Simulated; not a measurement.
# Bands of WGe₂As₄ monolayer along high-symmetry lines in an electric field

WGe₂As₄ monolayer, a = 3.636 Å in the plane. Computed with PBE (a plane-wave cutoff of 420 eV and 12 × 12 × 1 k-points). The field stands at right angles to the layer. Each panel has its zero at its own valence-band top.

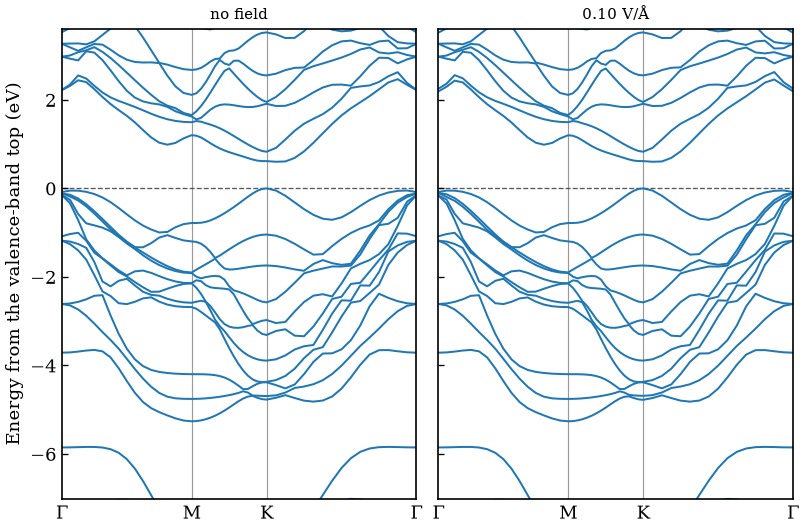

| field | gap on the path (eV) | smallest vertical gap (eV) | valence top | conduction bottom |
| --- | --- | --- | --- | --- |
| no field | 0.60 | 0.62 | K | between K and Γ (about 6 % of the way from K) |
| 0.10 V/Å | 0.60 | 0.62 | K | between K and Γ (about 6 % of the way from K) |

The gap on this path changes by less than 0.01 eV. Spin–orbit coupling is left out.

Measured cost of the runs behind these results (PBE-D3(BJ), Ge2As4W, 7 atoms, k-mesh 12×12×1, cutoff 420 eV), all on 4 threads of Intel Xeon Platinum 8488C (Sapphire Rapids), shared host:

| run | wall time |
| --- | --- |
| SCF, bands and DOS | 16 s |
| SCF and bands | 17 s |
